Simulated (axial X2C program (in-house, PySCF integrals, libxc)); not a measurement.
# AtO: from the state search to constants, part 2 of 2

Computed with an in-house X2C program for linear molecules on PySCF integrals; all-electron X2C, At dyall-cv3z, O dyall-av3z. The steps go on from the part before.

## (10) The spin-free curves together

Energy (eV) of the followed determinant, spin-free, from each level's lowest point:

```tsv
R (Å)	PBE0	HF	MP2 (spin-contaminated)	CCSD	CCSD(T)	B3LYP	PBE	PBE50
1.858	0.136	0.358	0.150	0.169	0.168	0.195	0.203	0.122
1.918	0.017	0.143	0.030	0.036	0.035	0.045	0.048	0.015
1.977	0.000	0.034	0.000	0.000	0.000	0.000	0.000	0.000
2.046	0.073	0.000	0.092	0.047	0.048	0.045	0.045	0.067
2.115	0.215	0.013	0.359	0.169	0.171	0.163	0.166	0.196
2.204	0.458	0.023	0.784	0.399	0.406	0.382	0.396	0.421
```

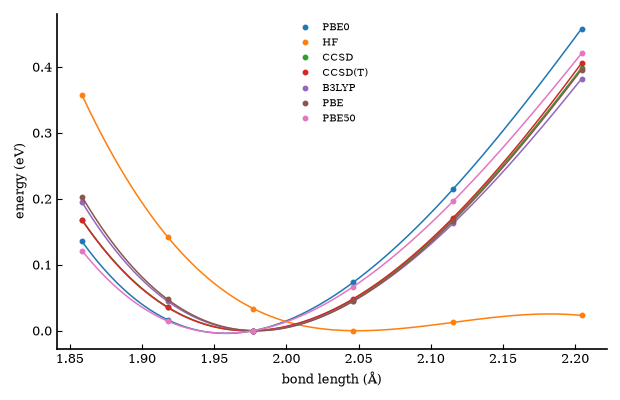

Curves of the followed state, spin-free, each from its own lowest point. Left out: MP2.

## (11) PBE0, 2c

State followed: Ω = 3/2 (excess of +ω over −ω: ω = 3/2). The scan is laid around 1.977 Å, a first estimate of the minimum, and this SCF restarts from the orbitals of the search.

The SCF at the reference distance of 1.977 Å:

```text
two-component X2C + atomic mean field  PBE0
basis functions 202  fitting functions 1102  grid points 5078
iter        total energy     max residual
   1     -22959.864415234     1.27e-05
   2     -22959.864415232     2.56e-05
   3     -22959.864415238     3.39e-06
   4     -22959.864415239     3.10e-06
converged
one-electron -31670.63259765  Coulomb 8981.32168405  exact exchange -105.73187028  xc functional -323.86003627  nuclear repulsion 182.01340588  atomic mean-field constant -22.97500096
```

Along the bond, energies from the lowest point:

```tsv
R (Å)	E (eV)	μ (D)	HOMO (eV)	LUMO (eV)	iterations
1.858	0.1620	-3.57	-6.65	-3.74	13
1.918	0.0295	-3.66	-6.77	-3.82	13
1.977	0.0000	-3.70	-6.89	-3.89	4
2.046	0.0580	-3.72	-7.01	-3.96	14
2.115	0.1822	-3.68	-7.11	-3.99	14
2.204	0.3969	-3.59	-7.19	-4.00	15
```

Dipoles are positive if O is the positive end.

Outer spinors at the reference distance:

| ω | occupied | ε (eV) | atomic character | λ mixture |
| --- | --- | --- | --- | --- |
| 1/2 | yes | -26.76 | 72% O s, 14% At s, 5% At p | 100% σ |
| -1/2 | yes | -25.73 | 66% O s, 19% At s, 4% At p | 100% σ |
| 1/2 | yes | -21.15 | 64% At s, 16% O s, 10% O p | 100% σ |
| -1/2 | yes | -20.50 | 59% At s, 21% O s, 9% O p | 100% σ |
| 1/2 | yes | -11.64 | 53% At p, 40% O p, 4% O s | 65% σ, 35% π |
| -1/2 | yes | -11.61 | 60% At p, 34% O p, 3% O s | 59% π, 41% σ |
| 3/2 | yes | -9.99 | 76% O p, 21% At p | 100% π |
| -1/2 | yes | -9.89 | 70% O p, 25% At p, 2% O s | 50% σ, 50% π |
| 1/2 | yes | -9.62 | 54% O p, 41% At p | 66% π, 34% σ |
| -3/2 | yes | -8.21 | 49% At p, 47% O p, 2% O d | 100% π |
| -1/2 | yes | -8.10 | 52% O p, 40% At p, 4% At d | 88% π, 12% σ |
| 1/2 | yes | -7.30 | 66% O p, 27% At p, 4% At d | 94% π, 6% σ |
| 3/2 | yes | -6.89 | 71% At p, 22% O p, 3% At d | 100% π |
| -3/2 | no | -3.89 | 49% O p, 43% At p, 6% At d | 100% π |
| 1/2 | no | -2.25 | 53% At p, 23% O p, 13% At d | 95% σ, 5% π |
| -1/2 | no | -1.95 | 50% At p, 25% O p, 14% At d | 97% σ, 3% π |
| 1/2 | no | 1.08 | 39% O s, 20% O p, 18% At s | 98% σ, 2% π |

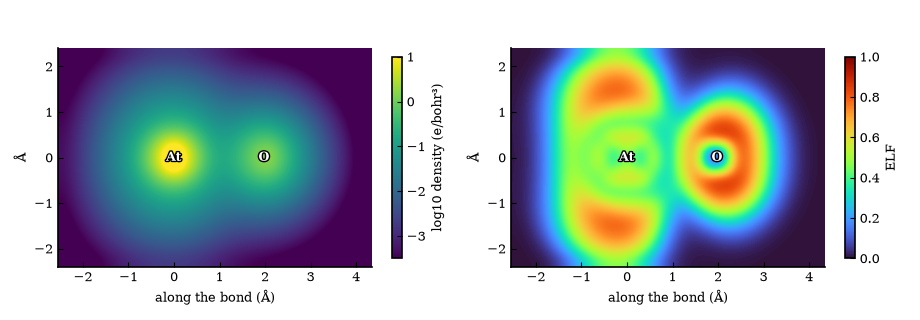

PBE0 fields in a plane through the axis, from a grid of 0.3 Å; At lies at z = 0 and O at z = 1.977 Å; the ELF is damped to zero where the density is low.

Re = 1.968 Å, ωe = 637 cm⁻¹, ωexe = 4.43 cm⁻¹, Be = 0.293 cm⁻¹, De = 2.03 eV, μ = -3.70 D.

## (12) HF, 2c

The SCF at the reference distance of 1.977 Å:

```text
two-component X2C + atomic mean field  HF
basis functions 202  fitting functions 1102  grid points 5078
iter        total energy     max residual
   1     -22953.199989813     7.85e-01
   2     -22953.240080732     1.79e-02
   3     -22953.244573276     2.00e-02
   4     -22953.247456892     1.62e-02
   5     -22953.250146347     1.66e-02
   6     -22953.254828563     1.12e-02
   7     -22953.258263338     3.38e-03
   8     -22953.258120866     2.99e-03
   9     -22953.258557297     8.54e-04
  10     -22953.258596490     4.55e-04
  11     -22953.258605027     3.45e-04
  12     -22953.258612488     1.91e-04
  13     -22953.258617498     3.27e-04
  14     -22953.258622403     8.48e-05
  15     -22953.258622967     4.90e-05
  16     -22953.258623074     1.21e-05
  17     -22953.258623079     3.24e-06
  18     -22953.258623080     7.11e-07
converged
one-electron -31670.98984163  Coulomb 8981.81632077  exact exchange -423.12350714  xc functional 0.00000000  nuclear repulsion 182.01340588  atomic mean-field constant -22.97500096
```

No constants are quoted: the lowest point is the long end of the scan.

## (13) B3LYP, 2c

Output at 1.977 Å:

```text
two-component X2C + atomic mean field  B3LYP
basis functions 202  fitting functions 1102  grid points 5078
iter        total energy     max residual
   1     -22960.496982035     1.21e-01
   2     -22960.497739587     1.05e-02
   3     -22960.488870647     3.79e-02
   4     -22960.498403048     3.20e-03
   5     -22960.498498220     4.09e-04
   6     -22960.498501539     8.42e-05
   7     -22960.498501745     4.60e-05
   8     -22960.498501854     2.84e-05
   9     -22960.498501877     7.28e-06
  10     -22960.498501878     2.44e-06
converged
one-electron -31670.11162376  Coulomb 8980.79259160  exact exchange -84.58119702  xc functional -345.63667762  nuclear repulsion 182.01340588  atomic mean-field constant -22.97500096
```

Re = 1.992 Å, ωe = 609 cm⁻¹, ωexe = 4.06 cm⁻¹, Be = 0.2857 cm⁻¹, De = 2.10 eV, μ = -3.80 D.

## (14) PBE, 2c

Output at 1.977 Å:

```text
two-component X2C + atomic mean field  PBE
basis functions 202  fitting functions 1102  grid points 5078
iter        total energy     max residual
   1     -22960.257150414     2.63e-01
   2     -22960.262418180     6.73e-03
   3     -22960.257907756     2.90e-02
   4     -22960.258553109     2.80e-02
   5     -22960.262694300     1.50e-03
   6     -22960.262708907     3.51e-04
   7     -22960.262709755     1.09e-04
   8     -22960.262709921     5.80e-05
   9     -22960.262709958     4.33e-06
  10     -22960.262709958     9.32e-06
converged
one-electron -31669.65374071  Coulomb 8980.30740332  exact exchange 0.00000000  xc functional -429.95477748  nuclear repulsion 182.01340588  atomic mean-field constant -22.97500096
```

Re = 1.997 Å, ωe = 613 cm⁻¹, ωexe = 3.28 cm⁻¹, Be = 0.2844 cm⁻¹, De = 2.83 eV, μ = -3.78 D.

## (15) PBE50, 2c

The SCF at the reference distance of 1.977 Å:

```text
two-component X2C + atomic mean field  PBE50
basis functions 202  fitting functions 1102  grid points 5078
iter        total energy     max residual
   1     -22959.471680065     2.63e-01
   2     -22959.476801730     5.07e-03
   3     -22959.477185888     4.94e-03
   4     -22959.477362567     2.11e-03
   5     -22959.477504585     4.08e-03
   6     -22959.477619169     1.42e-03
   7     -22959.477864087     5.00e-04
   8     -22959.477895253     2.26e-04
   9     -22959.477897283     4.22e-05
  10     -22959.477897476     1.65e-05
  11     -22959.477897501     7.69e-06
  12     -22959.477897506     4.43e-06
  13     -22959.477897507     1.85e-06
converged
one-electron -31671.77816610  Coulomb 8982.51769837  exact exchange -211.50433252  xc functional -217.75150218  nuclear repulsion 182.01340588  atomic mean-field constant -22.97500096
```

Re = 1.959 Å, ωe = 582 cm⁻¹, Be = 0.2955 cm⁻¹, De = 1.33 eV, μ = -3.41 D.

## (16) Correlated methods, 2c

Correlated methods: 23 electrons correlated (frozen shells, counted by type: At 5 s, 4 p, 2 d, 1 f; O 1 s), 231 virtual spinors in MP2, 140 natural virtuals in coupled cluster.

Output of the correlated part at 1.977 Å:

```text
correlated 23  virtual 231  natural virtual 140  E(MP2) -0.817256987  MP2 remainder -0.029155692
iter   CCSD correlation   residual
   1     -0.728602450   1.72e-01
   2     -0.748634639   8.18e-02
   3     -0.755478946   4.66e-02
   4     -0.757588718   3.24e-02
   5     -0.760100350   1.86e-02
   6     -0.760415229   6.32e-03
   7     -0.760474582   2.97e-03
   8     -0.760563395   1.61e-03
   9     -0.760498862   7.88e-04
  10     -0.760522886   3.55e-04
  11     -0.760520866   1.26e-04
  12     -0.760521592   4.86e-05
  13     -0.760521889   2.68e-05
  14     -0.760521820   1.53e-05
  15     -0.760521668   8.39e-06
  16     -0.760521557   4.05e-06
  17     -0.760521557   1.98e-06
(T) -0.026634540  T1 0.0631  D1 0.2702  max T2 0.071
```

MP2: No constants are quoted: the reference is strongly spin-contaminated.

CCSD: Re = 1.978 Å, ωe = 584 cm⁻¹, Be = 0.2899 cm⁻¹, De = 1.58 eV. T1 at Re = 0.045 (Lee–Taylor, the printed value over √2).

CCSD(T): Re = 1.975 Å, ωe = 592 cm⁻¹, Be = 0.2907 cm⁻¹, De = 1.82 eV. T1 at Re = 0.045 (Lee–Taylor, the printed value over √2).

## (17) A higher determinant, 2c

State: Ω = 1/2 (excess of +ω over −ω: ω = 1/2).

Output at the reference distance:

```text
two-component X2C + atomic mean field  PBE0
basis functions 202  fitting functions 1102  grid points 5078
iter        total energy     max residual
   1     -22959.840100530     1.40e-05
   2     -22959.840100541     1.09e-05
   3     -22959.840100543     1.16e-05
   4     -22959.840100547     5.16e-06
   5     -22959.840100548     1.60e-06
converged
one-electron -31670.98019061  Coulomb 8981.69462823  exact exchange -105.73896217  xc functional -323.85398092  nuclear repulsion 182.01340588  atomic mean-field constant -22.97500096
```

```tsv
R (Å)	E above the lowest PBE0 point (eV)
1.858	0.974
1.918	0.769
1.977	0.662
2.046	0.626
2.115	0.658
2.204	0.769
```

Re = 2.044 Å, ωe = 513 cm⁻¹, Be = 0.2716 cm⁻¹, μ = -2.56 D. Te = 0.63 eV.

## (18) The 2c curves together

Energy (eV) of the followed determinant, 2c, from each level's lowest point:

```tsv
R (Å)	PBE0	HF	MP2 (spin-contaminated)	CCSD	CCSD(T)	B3LYP	PBE	PBE50
1.858	0.162	0.578	0.088	0.161	0.158	0.231	0.248	0.117
1.918	0.029	0.337	0.014	0.037	0.034	0.062	0.070	0.015
1.977	0.000	0.191	0.000	0.000	0.000	0.000	0.000	0.000
2.046	0.058	0.103	0.092	0.038	0.043	0.024	0.019	0.055
2.115	0.182	0.056	0.322	0.144	0.155	0.120	0.114	0.158
2.204	0.397	0.000	0.668	0.348	0.372	0.308	0.308	0.333
```

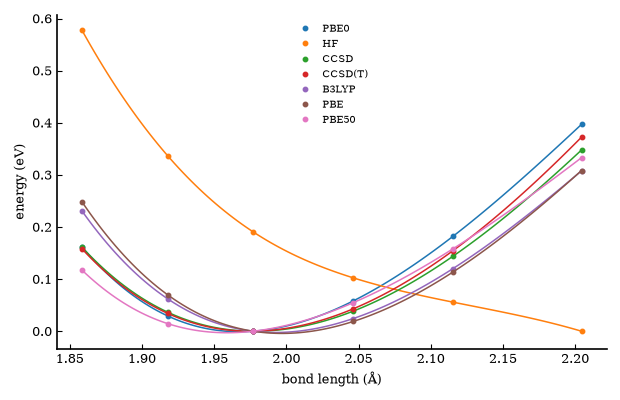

Curves of the followed state, 2c, each from its own lowest point. Left out: MP2.

The whole job took 41 min on 2 threads, shared host.

## (19) Results

The summary covers parts 1 to 2.

Lowest determinant that the search found at its distance, spin-free: M_S = 1/2, Λ = 1 (beyond closed shells: π+α, π+β, π-α).

Lowest determinant that the search found at its distance, 2c: Ω = 3/2 (excess of +ω over −ω: ω = 3/2).

| Hamiltonian | level | Re (Å) | ωe (cm⁻¹) | De (eV) | μ (D) |
| --- | --- | --- | --- | --- | --- |
| spin-free | PBE0 | 1.958 | 653 | 2.23 | -2.91 |
| spin-free | CCSD | 1.975 | 619 | 1.88 | n/a |
| spin-free | CCSD(T) | 1.974 | 620 | 2.11 | n/a |
| spin-free | B3LYP | 1.978 | 633 | 2.31 | -3.02 |
| spin-free | PBE | 1.979 | 642 | 2.99 | -3.08 |
| spin-free | PBE50 | 1.958 | 622 | 1.61 | -2.56 |
| 2c | PBE0 | 1.968 | 637 | 2.03 | -3.70 |
| 2c | CCSD | 1.978 | 584 | 1.58 | n/a |
| 2c | CCSD(T) | 1.975 | 592 | 1.82 | n/a |
| 2c | B3LYP | 1.992 | 609 | 2.10 | -3.80 |
| 2c | PBE | 1.997 | 613 | 2.83 | -3.78 |
| 2c | PBE50 | 1.959 | 582 | 1.33 | -3.41 |

Dipoles are positive if O is the positive end. No constants: spin-free HF (too few points lie around the minimum for a second fit to confirm the first); spin-free MP2 (the reference is strongly spin-contaminated); 2c HF (the lowest point is the long end of the scan); 2c MP2 (the reference is strongly spin-contaminated).

Time per point (s) on 2 threads, shared host (2c runs; CCSD comes with the CCSD(T) run); the times are rough: PBE0 2.1, CCSD(T) 180, B3LYP 2.3, PBE 0.96, PBE50 2.3.

At CCSD(T), going from spin-free to two-component changes Re by +1 mÅ, ωe by -4.5 %, so spin–orbit coupling matters for this bond. De moves by -0.29 eV; both De rest on single-determinant atoms, which can miss part of an open shell's spin–orbit lowering.

De refers to At + O, each in the lowest determinant found, which need not be this curve's own limit. Each curve is one determinant whose occupation by symmetry is held fixed; it was picked as the lowest of a PBE0 search that is not exhaustive. De is counted from the lowest determinant-based energies of the atoms at the same level, without counterpoise correction. Density functionals use the spin component along the axis (collinear). CCSD and (T) use frozen natural virtuals with an MP2 correction for the truncation. The spin-free determinant is spin-contaminated at some levels. T1 at Re is 0.045 (Lee–Taylor), above the customary mark of 0.02.
